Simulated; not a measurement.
HfNH₄O₂F: molecular dynamics (part 1 of 4)

System: HfNH₄O₂F.
Method: RKS PBE0/def2-SVP.

It belongs to a series of runs on one base structure; here: dynamics from the start. Figures and captions count atoms from 1; the log counts them from 0 in places.

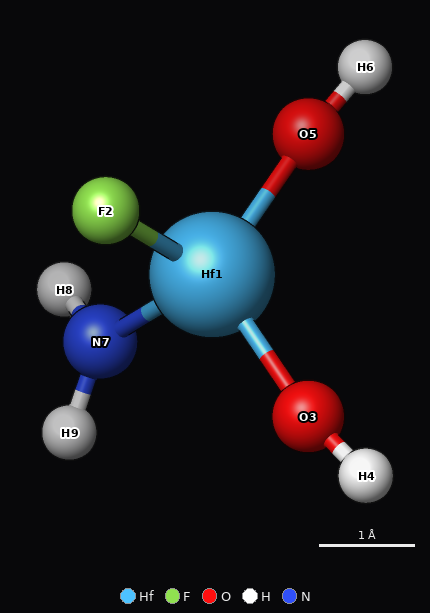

**Figure 1.** The structure as given in the input (ball-and-stick view, seen at a tilt; atoms are numbered from 1 in the order of the input). Sticks mark near contacts. Bond lengths as drawn: F–Hf 1.93 Å, Hf–N 2.04 Å, Hf–O 1.93 Å, H–N 1.02 Å and H–O 0.95 Å.

The input:
```yaml
crystal:
  periodic: [false, false, false]
  atoms:
    - { symbol: Hf, position_ang: [-0.090722, -0.203141, -0.040587] }
    - { symbol: F, position_ang: [0.040704, -0.193309, 1.886957] }
    - { symbol: O, position_ang: [1.688633, -0.298305, -0.772956] }
    - { symbol: H, position_ang: [2.573191, -0.178887, -1.11066] }
    - { symbol: O, position_ang: [-1.161988, 1.307423, -0.571467] }
    - { symbol: H, position_ang: [-1.569007, 2.13162, -0.827421] }
    - { symbol: "N", position_ang: [-1.071754, -1.884642, -0.636609] }
    - { symbol: H, position_ang: [-2.079837, -1.989092, -0.723264] }
    - { symbol: H, position_ang: [-0.63892, -2.771967, -0.881293] }
basis:
  gaussian: { orbitals: def2-SVP }
hamiltonian:
  xc: pbe0
md:
  timestep: 0.25
  n_steps: 150
  ensemble: nve
  temperature: 300.0
  initial_velocities: maxwell_boltzmann
  seed: 252732
```

Launched with:
```bash
dft run input.yaml --threads 2 --pin off --max-ram 3072MiB --backend cpu --events-out ev --progress --plain --runs-dir out
```

What the program printed:
```
Engine: dft, aarch64-unknown-linux-gnu
Functional definition: PBE0
  parameter a = 0.25
  parameter kappa = 0.804
  parameter beta = 0.06672455060314922
  exchange = (1 - a)*pbe_x(kappa = kappa, mu = beta*pi^2/3) + a*exact_x
  correlation = pbe_c(beta = beta)
1134 factors; integrals over basis functions are off by at most 4.8e-4 eV
mean field evaluation 1: about -9648.2920 eV, gradient 9.4e1 eV
mean field evaluation 2: about -9605.8534 eV, gradient 1.7e2 eV
mean field evaluation 4: about -9664.1095 eV, gradient 6.6e0 eV
mean field evaluation 8: about -9664.2343 eV, gradient 3.2e-1 eV
mean field evaluation 16: about -9664.2345 eV, gradient 2.4e-5 eV
mean field -9664.23447994 eV, -355.1540664845 hartree, gradient 2.3e-5 eV, S^2 0.000000; 0 other end points of the search recorded, 0 dependent functions left out
the calculation of the forces begins
reference -9664.23453869 eV, -355.1540686434 hartree; 24, 24 occupied and 84, 84 virtual orbitals, 1134 factors
md step     0: t =     0.00 fs  T =   300.0 K  F+E_penalty+E_count = -9664.23447994 eV  E_kin = 0.271446 eV  conserved = -9663.96303395 eV  (28 SCF iters)
these checks for a lower state are left out or cut short: starts, cluster_reference, orbital_swaps, neighbouring_geometries, increment
1134 factors; integrals over basis functions are off by at most 4.8e-4 eV
mean field -9664.23318044 eV, -355.1540187287 hartree, gradient 1.3e-5 eV, S^2 0.000000; 0 other end points of the search recorded, 0 dependent functions left out
the calculation of the forces begins
reference -9664.23323921 eV, -355.1540208885 hartree; 24, 24 occupied and 84, 84 virtual orbitals, 1134 factors
md step     1: t =     0.25 fs  T =   298.6 K  F+E_penalty+E_count = -9664.23318044 eV  E_kin = 0.270156 eV  conserved = -9663.96302457 eV  (32 SCF iters)
[... from here on the SCF iterations and repeated set-up lines of each step are left out, up to the last step ...]
md step     2: t =     0.50 fs  T =   294.4 K  F+E_penalty+E_count = -9664.22936138 eV  E_kin = 0.266365 eV  conserved = -9663.96299634 eV  (32 SCF iters)
md step     3: t =     0.75 fs  T =   287.9 K  F+E_penalty+E_count = -9664.22346956 eV  E_kin = 0.260517 eV  conserved = -9663.96295272 eV  (31 SCF iters)
md step     4: t =     1.00 fs  T =   279.9 K  F+E_penalty+E_count = -9664.21619297 eV  E_kin = 0.253293 eV  conserved = -9663.96289976 eV  (31 SCF iters)
md step     5: t =     1.25 fs  T =   271.3 K  F+E_penalty+E_count = -9664.20836578 eV  E_kin = 0.245521 eV  conserved = -9663.96284519 eV  (32 SCF iters)
md step     6: t =     1.50 fs  T =   263.1 K  F+E_penalty+E_count = -9664.20084699 eV  E_kin = 0.238050 eV  conserved = -9663.96279729 eV  (32 SCF iters)
md step     7: t =     1.75 fs  T =   256.0 K  F+E_penalty+E_count = -9664.19439233 eV  E_kin = 0.231629 eV  conserved = -9663.96276317 eV  (32 SCF iters)
md step     8: t =     2.00 fs  T =   250.7 K  F+E_penalty+E_count = -9664.18954329 eV  E_kin = 0.226796 eV  conserved = -9663.96274752 eV  (32 SCF iters)
md step     9: t =     2.25 fs  T =   247.3 K  F+E_penalty+E_count = -9664.18655367 eV  E_kin = 0.223802 eV  conserved = -9663.96275175 eV  (32 SCF iters)
md step    10: t =     2.50 fs  T =   246.0 K  F+E_penalty+E_count = -9664.18536707 eV  E_kin = 0.222593 eV  conserved = -9663.96277385 eV  (32 SCF iters)
md step    11: t =     2.75 fs  T =   246.3 K  F+E_penalty+E_count = -9664.18564689 eV  E_kin = 0.222838 eV  conserved = -9663.96280893 eV  (31 SCF iters)
md step    12: t =     3.00 fs  T =   247.6 K  F+E_penalty+E_count = -9664.18685028 eV  E_kin = 0.223999 eV  conserved = -9663.96285081 eV  (32 SCF iters)
md step    13: t =     3.25 fs  T =   249.1 K  F+E_penalty+E_count = -9664.18832667 eV  E_kin = 0.225434 eV  conserved = -9663.96289267 eV  (32 SCF iters)
md step    14: t =     3.50 fs  T =   250.3 K  F+E_penalty+E_count = -9664.18942305 eV  E_kin = 0.226494 eV  conserved = -9663.96292864 eV  (32 SCF iters)
md step    15: t =     3.75 fs  T =   250.5 K  F+E_penalty+E_count = -9664.18957641 eV  E_kin = 0.226622 eV  conserved = -9663.96295445 eV  (32 SCF iters)
md step    16: t =     4.00 fs  T =   249.1 K  F+E_penalty+E_count = -9664.18838225 eV  E_kin = 0.225415 eV  conserved = -9663.96296769 eV  (32 SCF iters)
md step    17: t =     4.25 fs  T =   246.1 K  F+E_penalty+E_count = -9664.18563395 eV  E_kin = 0.222666 eV  conserved = -9663.96296776 eV  (29 SCF iters)
md step    18: t =     4.50 fs  T =   241.4 K  F+E_penalty+E_count = -9664.18133382 eV  E_kin = 0.218378 eV  conserved = -9663.96295550 eV  (32 SCF iters)
md step    19: t =     4.75 fs  T =   235.1 K  F+E_penalty+E_count = -9664.17568057 eV  E_kin = 0.212748 eV  conserved = -9663.96293289 eV  (32 SCF iters)
md step    20: t =     5.00 fs  T =   227.8 K  F+E_penalty+E_count = -9664.16903867 eV  E_kin = 0.206136 eV  conserved = -9663.96290260 eV  (32 SCF iters)
md step    21: t =     5.25 fs  T =   220.0 K  F+E_penalty+E_count = -9664.16189541 eV  E_kin = 0.199028 eV  conserved = -9663.96286777 eV  (32 SCF iters)
md step    22: t =     5.50 fs  T =   212.2 K  F+E_penalty+E_count = -9664.15480994 eV  E_kin = 0.191978 eV  conserved = -9663.96283185 eV  (32 SCF iters)
md step    23: t =     5.75 fs  T =   205.1 K  F+E_penalty+E_count = -9664.14835740 eV  E_kin = 0.185559 eV  conserved = -9663.96279839 eV  (32 SCF iters)
md step    24: t =     6.00 fs  T =   199.3 K  F+E_penalty+E_count = -9664.14307118 eV  E_kin = 0.180300 eV  conserved = -9663.96277100 eV  (32 SCF iters)
md step    25: t =     6.25 fs  T =   195.2 K  F+E_penalty+E_count = -9664.13938589 eV  E_kin = 0.176633 eV  conserved = -9663.96275275 eV  (32 SCF iters)
md step    26: t =     6.50 fs  T =   193.2 K  F+E_penalty+E_count = -9664.13758657 eV  E_kin = 0.174840 eV  conserved = -9663.96274628 eV  (32 SCF iters)
md step    27: t =     6.75 fs  T =   193.4 K  F+E_penalty+E_count = -9664.13776843 eV  E_kin = 0.175015 eV  conserved = -9663.96275307 eV  (32 SCF iters)
md step    28: t =     7.00 fs  T =   195.7 K  F+E_penalty+E_count = -9664.13981441 eV  E_kin = 0.177041 eV  conserved = -9663.96277313 eV  (26 SCF iters)
md step    29: t =     7.25 fs  T =   199.6 K  F+E_penalty+E_count = -9664.14339656 eV  E_kin = 0.180592 eV  conserved = -9663.96280472 eV  (32 SCF iters)
md step    30: t =     7.50 fs  T =   204.6 K  F+E_penalty+E_count = -9664.14800494 eV  E_kin = 0.185161 eV  conserved = -9663.96284433 eV  (32 SCF iters)
md step    31: t =     7.75 fs  T =   210.1 K  F+E_penalty+E_count = -9664.15300436 eV  E_kin = 0.190117 eV  conserved = -9663.96288692 eV  (32 SCF iters)
md step    32: t =     8.00 fs  T =   215.3 K  F+E_penalty+E_count = -9664.15771405 eV  E_kin = 0.194787 eV  conserved = -9663.96292663 eV  (32 SCF iters)
md step    33: t =     8.25 fs  T =   219.4 K  F+E_penalty+E_count = -9664.16150026 eV  E_kin = 0.198543 eV  conserved = -9663.96295759 eV  (32 SCF iters)
md step    34: t =     8.50 fs  T =   222.0 K  F+E_penalty+E_count = -9664.16386751 eV  E_kin = 0.200893 eV  conserved = -9663.96297484 eV  (32 SCF iters)
md step    35: t =     8.75 fs  T =   222.8 K  F+E_penalty+E_count = -9664.16453352 eV  E_kin = 0.201557 eV  conserved = -9663.96297605 eV  (32 SCF iters)
md step    36: t =     9.00 fs  T =   221.6 K  F+E_penalty+E_count = -9664.16347017 eV  E_kin = 0.200509 eV  conserved = -9663.96296112 eV  (29 SCF iters)
md step    37: t =     9.25 fs  T =   218.8 K  F+E_penalty+E_count = -9664.16090369 eV  E_kin = 0.197971 eV  conserved = -9663.96293261 eV  (32 SCF iters)
md step    38: t =     9.50 fs  T =   214.8 K  F+E_penalty+E_count = -9664.15727066 eV  E_kin = 0.194375 eV  conserved = -9663.96289607 eV  (32 SCF iters)
md step    39: t =     9.75 fs  T =   210.3 K  F+E_penalty+E_count = -9664.15313491 eV  E_kin = 0.190277 eV  conserved = -9663.96285815 eV  (32 SCF iters)
md step    40: t =    10.00 fs  T =   205.9 K  F+E_penalty+E_count = -9664.14908368 eV  E_kin = 0.186258 eV  conserved = -9663.96282561 eV  (32 SCF iters)
md step    41: t =    10.25 fs  T =   202.0 K  F+E_penalty+E_count = -9664.14562264 eV  E_kin = 0.182819 eV  conserved = -9663.96280388 eV  (32 SCF iters)
md step    42: t =    10.50 fs  T =   199.3 K  F+E_penalty+E_count = -9664.14309170 eV  E_kin = 0.180296 eV  conserved = -9663.96279594 eV  (32 SCF iters)
md step    43: t =    10.75 fs  T =   197.6 K  F+E_penalty+E_count = -9664.14161792 eV  E_kin = 0.178816 eV  conserved = -9663.96280201 eV  (32 SCF iters)
md step    44: t =    11.00 fs  T =   197.0 K  F+E_penalty+E_count = -9664.14111169 eV  E_kin = 0.178292 eV  conserved = -9663.96281953 eV  (32 SCF iters)
md step    45: t =    11.25 fs  T =   197.2 K  F+E_penalty+E_count = -9664.14130354 eV  E_kin = 0.178459 eV  conserved = -9663.96284438 eV  (32 SCF iters)
md step    46: t =    11.50 fs  T =   197.8 K  F+E_penalty+E_count = -9664.14180783 eV  E_kin = 0.178936 eV  conserved = -9663.96287169 eV  (32 SCF iters)
md step    47: t =    11.75 fs  T =   198.2 K  F+E_penalty+E_count = -9664.14219822 eV  E_kin = 0.179301 eV  conserved = -9663.96289692 eV  (32 SCF iters)
md step    48: t =    12.00 fs  T =   198.0 K  F+E_penalty+E_count = -9664.14207848 eV  E_kin = 0.179162 eV  conserved = -9663.96291658 eV  (32 SCF iters)
md step    49: t =    12.25 fs  T =   197.0 K  F+E_penalty+E_count = -9664.14113758 eV  E_kin = 0.178209 eV  conserved = -9663.96292866 eV  (32 SCF iters)
md step    50: t =    12.50 fs  T =   194.8 K  F+E_penalty+E_count = -9664.13918286 eV  E_kin = 0.176250 eV  conserved = -9663.96293250 eV  (32 SCF iters)
md step    51: t =    12.75 fs  T =   191.4 K  F+E_penalty+E_count = -9664.13615135 eV  E_kin = 0.173223 eV  conserved = -9663.96292865 eV  (32 SCF iters)
md step    52: t =    13.00 fs  T =   187.0 K  F+E_penalty+E_count = -9664.13210234 eV  E_kin = 0.169184 eV  conserved = -9663.96291845 eV  (32 SCF iters)
md step    53: t =    13.25 fs  T =   181.6 K  F+E_penalty+E_count = -9664.12719700 eV  E_kin = 0.164293 eV  conserved = -9663.96290368 eV  (32 SCF iters)
md step    54: t =    13.50 fs  T =   175.5 K  F+E_penalty+E_count = -9664.12167046 eV  E_kin = 0.158784 eV  conserved = -9663.96288624 eV  (33 SCF iters)
md step    55: t =    13.75 fs  T =   169.0 K  F+E_penalty+E_count = -9664.11580158 eV  E_kin = 0.152934 eV  conserved = -9663.96286794 eV  (29 SCF iters)
md step    56: t =    14.00 fs  T =   162.5 K  F+E_penalty+E_count = -9664.10988371 eV  E_kin = 0.147033 eV  conserved = -9663.96285037 eV  (33 SCF iters)
md step    57: t =    14.25 fs  T =   156.2 K  F+E_penalty+E_count = -9664.10419869 eV  E_kin = 0.141364 eV  conserved = -9663.96283487 eV  (32 SCF iters)
md step    58: t =    14.50 fs  T =   150.5 K  F+E_penalty+E_count = -9664.09899471 eV  E_kin = 0.136172 eV  conserved = -9663.96282252 eV  (33 SCF iters)
md step    59: t =    14.75 fs  T =   145.5 K  F+E_penalty+E_count = -9664.09446841 eV  E_kin = 0.131654 eV  conserved = -9663.96281421 eV  (33 SCF iters)
md step    60: t =    15.00 fs  T =   141.4 K  F+E_penalty+E_count = -9664.09075084 eV  E_kin = 0.127940 eV  conserved = -9663.96281055 eV  (33 SCF iters)
md step    61: t =    15.25 fs  T =   138.2 K  F+E_penalty+E_count = -9664.08789774 eV  E_kin = 0.125086 eV  conserved = -9663.96281188 eV  (33 SCF iters)
md step    62: t =    15.50 fs  T =   136.0 K  F+E_penalty+E_count = -9664.08588499 eV  E_kin = 0.123067 eV  conserved = -9663.96281813 eV  (33 SCF iters)
md step    63: t =    15.75 fs  T =   134.6 K  F+E_penalty+E_count = -9664.08461084 eV  E_kin = 0.121782 eV  conserved = -9663.96282866 eV  (33 SCF iters)
md step    64: t =    16.00 fs  T =   133.8 K  F+E_penalty+E_count = -9664.08390684 eV  E_kin = 0.121065 eV  conserved = -9663.96284224 eV  (33 SCF iters)
md step    65: t =    16.25 fs  T =   133.4 K  F+E_penalty+E_count = -9664.08355882 eV  E_kin = 0.120702 eV  conserved = -9663.96285700 eV  (33 SCF iters)
md step    66: t =    16.50 fs  T =   133.1 K  F+E_penalty+E_count = -9664.08333721 eV  E_kin = 0.120467 eV  conserved = -9663.96287050 eV  (33 SCF iters)
md step    67: t =    16.75 fs  T =   132.8 K  F+E_penalty+E_count = -9664.08303444 eV  E_kin = 0.120154 eV  conserved = -9663.96288034 eV  (33 SCF iters)
md step    68: t =    17.00 fs  T =   132.2 K  F+E_penalty+E_count = -9664.08250237 eV  E_kin = 0.119618 eV  conserved = -9663.96288453 eV  (32 SCF iters)
md step    69: t =    17.25 fs  T =   131.3 K  F+E_penalty+E_count = -9664.08168246 eV  E_kin = 0.118800 eV  conserved = -9663.96288209 eV  (32 SCF iters)
md step    70: t =    17.50 fs  T =   130.1 K  F+E_penalty+E_count = -9664.08061984 eV  E_kin = 0.117746 eV  conserved = -9663.96287345 eV  (32 SCF iters)
md step    71: t =    17.75 fs  T =   128.9 K  F+E_penalty+E_count = -9664.07945539 eV  E_kin = 0.116595 eV  conserved = -9663.96286054 eV  (32 SCF iters)
md step    72: t =    18.00 fs  T =   127.7 K  F+E_penalty+E_count = -9664.07839503 eV  E_kin = 0.115549 eV  conserved = -9663.96284645 eV  (33 SCF iters)
md step    73: t =    18.25 fs  T =   126.9 K  F+E_penalty+E_count = -9664.07766169 eV  E_kin = 0.114827 eV  conserved = -9663.96283461 eV  (30 SCF iters)
md step    74: t =    18.50 fs  T =   126.7 K  F+E_penalty+E_count = -9664.07744155 eV  E_kin = 0.114613 eV  conserved = -9663.96282805 eV  (33 SCF iters)
md step    75: t =    18.75 fs  T =   127.1 K  F+E_penalty+E_count = -9664.07783783 eV  E_kin = 0.115009 eV  conserved = -9663.96282842 eV  (33 SCF iters)
md step    76: t =    19.00 fs  T =   128.2 K  F+E_penalty+E_count = -9664.07884499 eV  E_kin = 0.116009 eV  conserved = -9663.96283567 eV  (33 SCF iters)
md step    77: t =    19.25 fs  T =   129.9 K  F+E_penalty+E_count = -9664.08034902 eV  E_kin = 0.117501 eV  conserved = -9663.96284813 eV  (33 SCF iters)
md step    78: t =    19.50 fs  T =   131.8 K  F+E_penalty+E_count = -9664.08215287 eV  E_kin = 0.119290 eV  conserved = -9663.96286308 eV  (33 SCF iters)
md step    79: t =    19.75 fs  T =   133.9 K  F+E_penalty+E_count = -9664.08401853 eV  E_kin = 0.121141 eV  conserved = -9663.96287748 eV  (33 SCF iters)
md step    80: t =    20.00 fs  T =   135.7 K  F+E_penalty+E_count = -9664.08571420 eV  E_kin = 0.122825 eV  conserved = -9663.96288874 eV  (33 SCF iters)
md step    81: t =    20.25 fs  T =   137.2 K  F+E_penalty+E_count = -9664.08705490 eV  E_kin = 0.124160 eV  conserved = -9663.96289526 eV  (33 SCF iters)
md step    82: t =    20.50 fs  T =   138.2 K  F+E_penalty+E_count = -9664.08792870 eV  E_kin = 0.125032 eV  conserved = -9663.96289654 eV  (32 SCF iters)
md step    83: t =    20.75 fs  T =   138.6 K  F+E_penalty+E_count = -9664.08830558 eV  E_kin = 0.125412 eV  conserved = -9663.96289311 eV  (33 SCF iters)
md step    84: t =    21.00 fs  T =   138.5 K  F+E_penalty+E_count = -9664.08823034 eV  E_kin = 0.125344 eV  conserved = -9663.96288621 eV  (33 SCF iters)
md step    85: t =    21.25 fs  T =   138.1 K  F+E_penalty+E_count = -9664.08780390 eV  E_kin = 0.124926 eV  conserved = -9663.96287746 eV  (33 SCF iters)
md step    86: t =    21.50 fs  T =   137.4 K  F+E_penalty+E_count = -9664.08715848 eV  E_kin = 0.124290 eV  conserved = -9663.96286853 eV  (33 SCF iters)
md step    87: t =    21.75 fs  T =   136.6 K  F+E_penalty+E_count = -9664.08643146 eV  E_kin = 0.123571 eV  conserved = -9663.96286089 eV  (33 SCF iters)
md step    88: t =    22.00 fs  T =   135.8 K  F+E_penalty+E_count = -9664.08574181 eV  E_kin = 0.122886 eV  conserved = -9663.96285574 eV  (34 SCF iters)
md step    89: t =    22.25 fs  T =   135.2 K  F+E_penalty+E_count = -9664.08517131 eV  E_kin = 0.122318 eV  conserved = -9663.96285373 eV  (34 SCF iters)
md step    90: t =    22.50 fs  T =   134.7 K  F+E_penalty+E_count = -9664.08475256 eV  E_kin = 0.121897 eV  conserved = -9663.96285523 eV  (34 SCF iters)
md step    91: t =    22.75 fs  T =   134.4 K  F+E_penalty+E_count = -9664.08446347 eV  E_kin = 0.121603 eV  conserved = -9663.96286010 eV  (34 SCF iters)
md step    92: t =    23.00 fs  T =   134.1 K  F+E_penalty+E_count = -9664.08422901 eV  E_kin = 0.121361 eV  conserved = -9663.96286782 eV  (29 SCF iters)
md step    93: t =    23.25 fs  T =   133.8 K  F+E_penalty+E_count = -9664.08392972 eV  E_kin = 0.121052 eV  conserved = -9663.96287748 eV  (34 SCF iters)
```

Cost: a run of the PBE0/def2-SVP dynamics calculation behind this (9 atoms in its input) took 17 min of wall time on 2 threads of AMD EPYC 7571, with a peak memory of 0.27 GiB. The host was shared, so the time is rough. The program was a development build.
